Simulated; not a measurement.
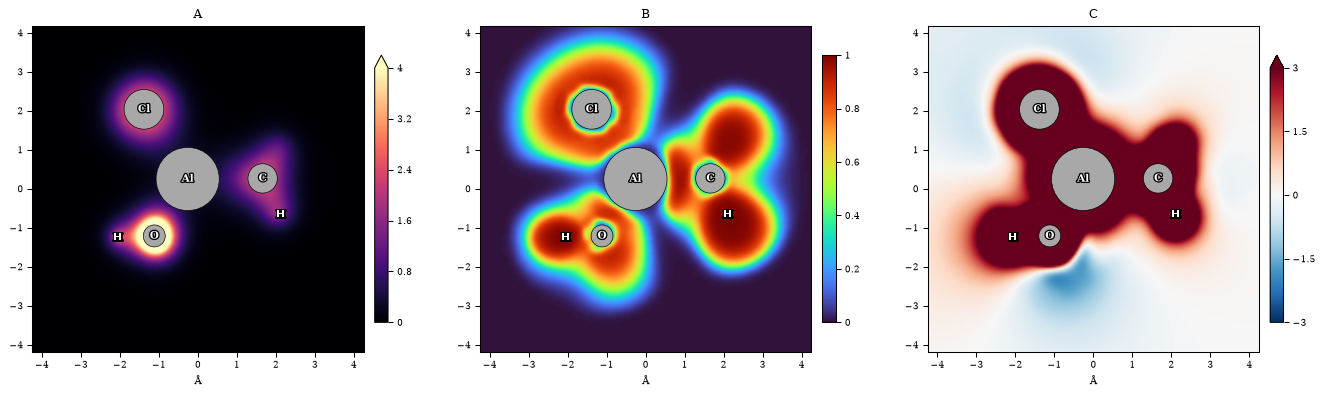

CH4AlClO···CH4: 3 fields on the plane of atoms Al1, O6 and H13, with unlabelled colour scales. Grey discs cover the atomic cores.

The product side of a reaction path; geometry: PBE0-D4/def2-TZVP.

The calculation used RKS PBE0-D4/def2-TZVPP.

```yaml
atoms:
  - { symbol: Al, position_ang: [0.6508, -1.0180, -0.2331] }
  - { symbol: C, position_ang: [-0.0295, 1.8832, 0.4613] }
  - { symbol: C, position_ang: [-1.2098, -1.4464, 0.0493] }
  - { symbol: Cl, position_ang: [2.0841, -1.2911, 1.2919] }
  - { symbol: H, position_ang: [0.2305, 1.5949, -0.5604] }
  - { symbol: O, position_ang: [1.2179, -0.6032, -1.7731] }
  - { symbol: H, position_ang: [0.2726, 2.9199, 0.6080] }
  - { symbol: H, position_ang: [0.5004, 1.2729, 1.1976] }
  - { symbol: H, position_ang: [-1.1039, 1.7864, 0.6091] }
  - { symbol: H, position_ang: [-1.3698, -2.5254, -0.0386] }
  - { symbol: H, position_ang: [-1.5428, -1.1498, 1.0465] }
  - { symbol: H, position_ang: [-1.8446, -0.9564, -0.6926] }
  - { symbol: H, position_ang: [2.1442, -0.4670, -1.9658] }
```

Which field does each panel show? The fields are: electron density, electron localisation function and electrostatic potential.

Panel A: electron density. Panel B: electron localisation function. Panel C: electrostatic potential (strongly positive close to the atoms, with negative regions outside electron-rich atoms). From the grid: Al–O (1.69 Å): the density is about 0.91 e/Å³ at the midpoint; the ELF peaks at about 0.90 in the valence shell of O, 0.6 Å from its nucleus, and is about 0.50 at the midpoint. C–Al (1.93 Å): the density is about 0.76 e/Å³ at the midpoint; the ELF peaks at about 0.95 in the valence shell of C, 0.7 Å from its nucleus, and is about 0.85 at the midpoint.

Timing: the PBE0-D4/def2-TZVPP run behind this (13 atoms in its input) took 2.2 s on 8 threads of Arm Neoverse V1. Command: `dft run in.yaml --threads 8 --pin off --events-out ev --progress --plain --max-ram 19148MiB`. The host was shared, and the program was a development build.
